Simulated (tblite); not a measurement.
## Run report: Si5H12, geometry relaxation

System: Si5H12.
Method: GFN2-xTB geometry optimisation, gas phase (tblite 0.8.0).

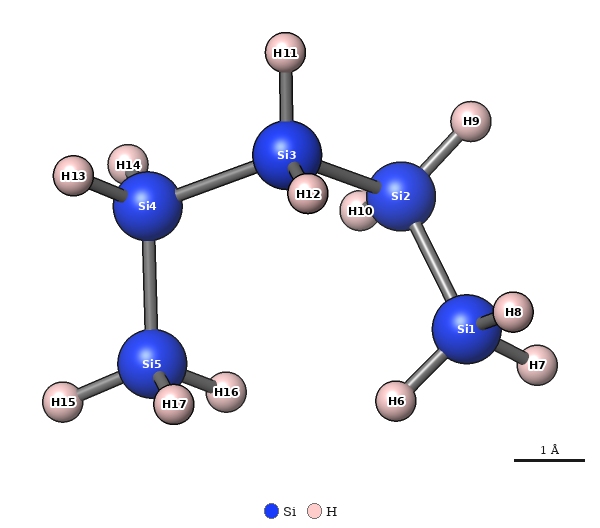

Figure 1. The input geometry (ball-and-stick view, seen at a tilt; atoms are numbered from 1 in the order of the input). Bond lengths as drawn: H–Si 1.48 to 1.50 Å and Si–Si 2.28 to 2.31 Å.

## Input file
```
{"job": {"xc": "GFN2-xTB", "basis": "xTB", "kind": "relax"}, "charge": 0, "multiplicity": 1}
Si    -2.117900     1.472500     0.849900
Si    -1.859800    -0.465500    -0.347500
Si    -0.122000    -1.622800     0.648600
Si     1.799000    -1.222000    -0.534400
Si     2.266300     1.010600    -0.412600
H     -0.850500     2.226300     0.892800
H     -3.163000     2.338800     0.218900
H     -2.532300     1.180300     2.251300
H     -3.100800    -1.282500    -0.294600
H     -1.534600    -0.195200    -1.761300
H     -0.433000    -3.080300     0.618200
H      0.019400    -1.224400     2.073200
H      2.912000    -2.020900     0.072000
H      1.636700    -1.666900    -1.943600
H      3.523700     1.340000    -1.140400
H      1.150600     1.778200    -1.027500
H      2.399300     1.446200     0.999600
```

The first line tells a small driver script what to run in tblite; the rest is the geometry in Å.

Launch command:
```bash
OMP_NUM_THREADS=1 python <driver script> task.json out
```

## Output
```
step      E/eV     max force
  0    -400.06647    0.653
  1    -400.10748    0.385
  2    -400.14330    0.328
  3    -400.15442    0.328
  4    -400.19254    0.263
  5    -400.20033    0.224
  6    -400.21919    0.280
  7    -400.22786    0.272
  8    -400.23647    0.167
  9    -400.24015    0.116
 10    -400.24196    0.074
 11    -400.24285    0.076
 12    -400.24364    0.068
 13    -400.24435    0.066
 14    -400.24512    0.093
 15    -400.24598    0.099
 16    -400.24681    0.081
 17    -400.24740    0.057
 18    -400.24776    0.054
 19    -400.24808    0.063
 20    -400.24860    0.075
 21    -400.24939    0.090
 22    -400.25029    0.094
 23    -400.25090    0.062
 24    -400.25121    0.044
 25    -400.25145    0.043
 26    -400.25187    0.063
 27    -400.25259    0.099
 28    -400.25362    0.108
 29    -400.25473    0.117
 30    -400.25566    0.088
 31    -400.25638    0.075
 32    -400.25701    0.065
 33    -400.25756    0.057
 34    -400.25797    0.056
 35    -400.25834    0.045
 36    -400.25880    0.065
 37    -400.25933    0.064
 38    -400.25974    0.052
 39    -400.25994    0.030
 40    -400.25994    0.030
 41    -400.26000    0.021
 42    -400.26022    0.034
 43    -400.26029    0.041
 44    -400.26050    0.042
 45    -400.26059    0.025
 46    -400.26064    0.014
 47    -400.26067    0.015
 48    -400.26072    0.024
 49    -400.26078    0.032
 50    -400.26085    0.031
 51    -400.26091    0.019
 52    -400.26095    0.016
 53    -400.26097    0.011
 54    -400.26099    0.012
 55    -400.26101    0.012
 56    -400.26103    0.012
 57    -400.26105    0.012
 58    -400.26109    0.015
 59    -400.26113    0.019
 60    -400.26116    0.016
 61    -400.26119    0.009
 62    -400.26120    0.010
 63    -400.26121    0.012
 64    -400.26124    0.015
 65    -400.26127    0.020
 66    -400.26131    0.017
 67    -400.26134    0.010
 68    -400.26136    0.013
 69    -400.26138    0.016
 70    -400.26142    0.026
 71    -400.26148    0.031
 72    -400.26155    0.025
 73    -400.26161    0.017
 74    -400.26165    0.020
 75    -400.26170    0.021
 76    -400.26173    0.020
 77    -400.26176    0.015
 78    -400.26178    0.011
 79    -400.26180    0.014
 80    -400.26182    0.019
 81    -400.26184    0.016
 82    -400.26186    0.013
 83    -400.26189    0.011
 84    -400.26190    0.009
 85    -400.26191    0.007
 86    -400.26192    0.004
 87    -400.26192    0.004
 88    -400.26192    0.006
 89    -400.26193    0.012
 90    -400.26194    0.014
 91    -400.26195    0.011
 92    -400.26196    0.005
 93    -400.26196    0.005
 94    -400.26196    0.007
 95    -400.26197    0.009
 96    -400.26198    0.011
 97    -400.26200    0.010
 98    -400.26201    0.006
 99    -400.26201    0.005
100    -400.26202    0.006
101    -400.26203    0.012
102    -400.26205    0.019
103    -400.26208    0.026
104    -400.26213    0.026
105    -400.26217    0.016
106    -400.26220    0.008
107    -400.26221    0.011
108    -400.26223    0.015
109    -400.26227    0.020
110    -400.26232    0.019
111    -400.26235    0.010
112    -400.26236    0.007
113    -400.26236    0.006
114    -400.26237    0.008
115    -400.26239    0.012
116    -400.26242    0.012
117    -400.26245    0.011
118    -400.26247    0.010
119    -400.26248    0.009
120    -400.26249    0.008
121    -400.26251    0.010
122    -400.26254    0.014
123    -400.26258    0.014
124    -400.26261    0.009
125    -400.26263    0.006
126    -400.26264    0.005
127    -400.26264    0.006
128    -400.26265    0.007
129    -400.26267    0.009
130    -400.26269    0.016
131    -400.26273    0.021
132    -400.26276    0.018
133    -400.26279    0.013
134    -400.26280    0.009
135    -400.26281    0.011
136    -400.26283    0.016
137    -400.26285    0.017
138    -400.26288    0.015
139    -400.26290    0.012
140    -400.26291    0.008
141    -400.26292    0.009
142    -400.26293    0.010
143    -400.26295    0.012
144    -400.26296    0.011
145    -400.26298    0.008
146    -400.26298    0.007
147    -400.26299    0.007
148    -400.26299    0.006
149    -400.26300    0.005
150    -400.26300    0.004
```

## Trajectory as extended XYZ (Å, eV, eV/Å), 6 of the 12 frames kept, from step=0 to step=150
```
17
Properties=species:S:1:pos:R:3:forces:R:3 step=0 energy=-400.06647
Si   -2.1179    1.4725    0.8499   -0.5020   0.4170   0.0270
Si   -1.8598   -0.4655   -0.3475   -0.1660  -0.2260   0.2520
Si   -0.1220   -1.6228    0.6486   -0.3050  -0.5710  -0.0220
Si    1.7990   -1.2220   -0.5344    0.4540  -0.4490   0.0900
Si    2.2663    1.0106   -0.4126    0.2870   0.4490  -0.1830
H    -0.8505    2.2263    0.8928   -0.2140  -0.0420   0.0550
H    -3.1630    2.3388    0.2189    0.3800  -0.1700   0.3610
H    -2.5323    1.1803    2.2513    0.1230   0.1780  -0.4160
H    -3.1008   -1.2825   -0.2946    0.2100   0.2070  -0.2120
H    -1.5346   -0.1952   -1.7613   -0.1430  -0.0960   0.0680
H    -0.4330   -3.0803    0.6182    0.0840   0.2970   0.2290
H     0.0194   -1.2244    2.0732   -0.0440  -0.1680  -0.2510
H     2.9120   -2.0209    0.0720   -0.2340   0.1780  -0.3670
H     1.6367   -1.6669   -1.9436    0.1270   0.0110   0.3010
H     3.5237    1.3400   -1.1404   -0.3810   0.0790   0.2690
H     1.1506    1.7782   -1.0275    0.3300  -0.0820   0.1650
H     2.3993    1.4462    0.9996   -0.0070  -0.0120  -0.3670
17
Properties=species:S:1:pos:R:3:forces:R:3 step=27 energy=-400.25259
Si   -2.2065    1.5201    0.8423    0.0000   0.0350   0.0090
Si   -1.9077   -0.4849   -0.2626    0.0390   0.0130   0.0340
Si   -0.1446   -1.7342    0.5954    0.0640  -0.0140   0.0210
Si    1.8557   -1.2505   -0.4996   -0.0650   0.0640   0.0380
Si    2.3341    1.0133   -0.4380    0.0060  -0.0240  -0.0070
H    -0.9351    2.2508    0.8743   -0.0240   0.0170   0.0090
H    -3.2055    2.4308    0.2762    0.0160  -0.0200  -0.0010
H    -2.6009    1.2994    2.2363   -0.0030   0.0090   0.0010
H    -3.1707   -1.2289   -0.3320   -0.0450  -0.0500   0.0110
H    -1.6023   -0.2305   -1.6804   -0.0080   0.0130  -0.0520
H    -0.4279   -3.1772    0.6615   -0.0030   0.0260  -0.0190
H     0.0131   -1.3685    2.0186   -0.0050  -0.0250  -0.0370
H     2.9984   -2.0257    0.0010    0.0220  -0.0380   0.0200
H     1.7432   -1.6885   -1.8999    0.0060  -0.0200  -0.0220
H     3.5633    1.4273   -1.1201   -0.0270  -0.0080   0.0070
H     1.2353    1.7671   -1.0533    0.0300   0.0150   0.0030
H     2.4513    1.4920    0.9427   -0.0040   0.0060  -0.0130
17
Properties=species:S:1:pos:R:3:forces:R:3 step=54 energy=-400.26099
Si   -2.2416    1.5484    0.8530   -0.0010  -0.0090  -0.0060
Si   -1.9152   -0.4747   -0.2154   -0.0060  -0.0030  -0.0060
Si   -0.1340   -1.7483    0.5663   -0.0080  -0.0040   0.0060
Si    1.8738   -1.2413   -0.4909    0.0070   0.0040   0.0030
Si    2.3739    1.0159   -0.4524    0.0010  -0.0010  -0.0010
H    -0.9949    2.3185    0.8855    0.0040   0.0040   0.0030
H    -3.2509    2.4117    0.2356    0.0010   0.0020   0.0020
H    -2.6584    1.3634    2.2452    0.0010   0.0020   0.0050
H    -3.1666   -1.2497   -0.2185   -0.0010   0.0030   0.0010
H    -1.6815   -0.2272   -1.6513   -0.0060  -0.0050   0.0010
H    -0.4338   -3.1883    0.5252    0.0040   0.0080  -0.0080
H     0.0176   -1.4919    2.0107    0.0020   0.0000  -0.0010
H     2.9989   -2.0180    0.0536    0.0010  -0.0040   0.0040
H     1.8024   -1.7044   -1.8872    0.0010  -0.0020  -0.0030
H     3.6178    1.3951   -1.1257   -0.0040  -0.0020   0.0020
H     1.3038    1.7884   -1.0927    0.0050   0.0050   0.0010
H     2.4816    1.5145    0.9217   -0.0020   0.0030  -0.0040
17
Properties=species:S:1:pos:R:3:forces:R:3 step=95 energy=-400.26197
Si   -2.2337    1.5431    0.8517    0.0020  -0.0020  -0.0010
Si   -1.9466   -0.4876   -0.2139   -0.0050   0.0000  -0.0060
Si   -0.1462   -1.7481    0.5437    0.0050   0.0040  -0.0040
Si    1.8769   -1.2241   -0.4774   -0.0020  -0.0030  -0.0010
Si    2.3898    1.0303   -0.4541   -0.0020   0.0000   0.0000
H    -0.9757    2.2957    0.8691    0.0020   0.0030  -0.0020
H    -3.2382    2.4199    0.2460    0.0000   0.0020   0.0000
H    -2.6344    1.3682    2.2501   -0.0010   0.0000   0.0010
H    -3.1982   -1.2614   -0.1659    0.0050   0.0050   0.0010
H    -1.7620   -0.2589   -1.6598    0.0000  -0.0030   0.0080
H    -0.4300   -3.1892    0.4685    0.0000  -0.0080  -0.0020
H    -0.0079   -1.5198    1.9939    0.0010   0.0000   0.0030
H     2.9889   -1.9962    0.1013   -0.0010   0.0010   0.0000
H     1.8393   -1.7010   -1.8709   -0.0010   0.0010   0.0030
H     3.6470    1.3854   -1.1154   -0.0010   0.0010   0.0020
H     1.3397    1.8093   -1.1187   -0.0010  -0.0010  -0.0010
H     2.4842    1.5462    0.9144   -0.0010   0.0000   0.0000
17
Properties=species:S:1:pos:R:3:forces:R:3 step=122 energy=-400.26254
Si   -2.1892    1.5600    0.8355   -0.0020  -0.0030  -0.0040
Si   -1.9537   -0.4992   -0.1878    0.0070   0.0020   0.0070
Si   -0.1503   -1.7816    0.5272   -0.0070   0.0030  -0.0050
Si    1.8732   -1.2122   -0.4683    0.0070   0.0020   0.0000
Si    2.3596    1.0483   -0.4426   -0.0020  -0.0140   0.0020
H    -0.9258    2.3027    0.8068    0.0050   0.0000  -0.0010
H    -3.1995    2.4290    0.2281    0.0010   0.0030   0.0000
H    -2.5639    1.4257    2.2453    0.0020  -0.0030   0.0050
H    -3.2148   -1.2503   -0.0811   -0.0040  -0.0050  -0.0010
H    -1.8129   -0.3054   -1.6429   -0.0010   0.0010  -0.0060
H    -0.4266   -3.2189    0.3793   -0.0010  -0.0030   0.0000
H    -0.0211   -1.6261    1.9876    0.0030   0.0070   0.0010
H     2.9898   -1.9671    0.1237    0.0000   0.0000   0.0010
H     1.8622   -1.6884   -1.8624   -0.0030   0.0000   0.0010
H     3.6440    1.4082   -1.0458    0.0040   0.0030  -0.0020
H     1.3365    1.8113   -1.1640   -0.0060   0.0040  -0.0050
H     2.3854    1.5761    0.9239   -0.0040   0.0030   0.0080
17
Properties=species:S:1:pos:R:3:forces:R:3 step=150 energy=-400.26300
Si   -2.1513    1.5631    0.8250    0.0010  -0.0030  -0.0010
Si   -1.9570   -0.5059   -0.1875   -0.0020   0.0010  -0.0020
Si   -0.1523   -1.7921    0.5165   -0.0030  -0.0010   0.0020
Si    1.8725   -1.2127   -0.4706   -0.0010   0.0000  -0.0010
Si    2.3271    1.0536   -0.4315    0.0010   0.0030   0.0010
H    -0.8786    2.2886    0.7680   -0.0010   0.0000   0.0010
H    -3.1615    2.4432    0.2335    0.0000  -0.0020   0.0010
H    -2.4996    1.4382    2.2428    0.0010   0.0010   0.0000
H    -3.2220   -1.2464   -0.0518    0.0020   0.0010  -0.0010
H    -1.8403   -0.3271   -1.6469    0.0000   0.0000   0.0020
H    -0.4280   -3.2296    0.3685    0.0010  -0.0010   0.0000
H    -0.0211   -1.6356    1.9768    0.0010   0.0010   0.0010
H     2.9935   -1.9574    0.1259   -0.0010   0.0000   0.0010
H     1.8731   -1.6856   -1.8656   -0.0020   0.0000  -0.0020
H     3.6282    1.4356   -0.9836    0.0020   0.0000   0.0010
H     1.3213    1.8017   -1.1927    0.0010  -0.0010  -0.0030
H     2.2890    1.5806    0.9356    0.0000   0.0020   0.0010
```

## Results in brief

- outcome: converged
- total energy: −400.2630 eV
- hardware: 1 CPU thread, shared host
- wall time: 1.3 s
- peak memory: 0.2 GiB

Hardware used: one thread of Arm Neoverse V1. The machine was shared with other jobs.
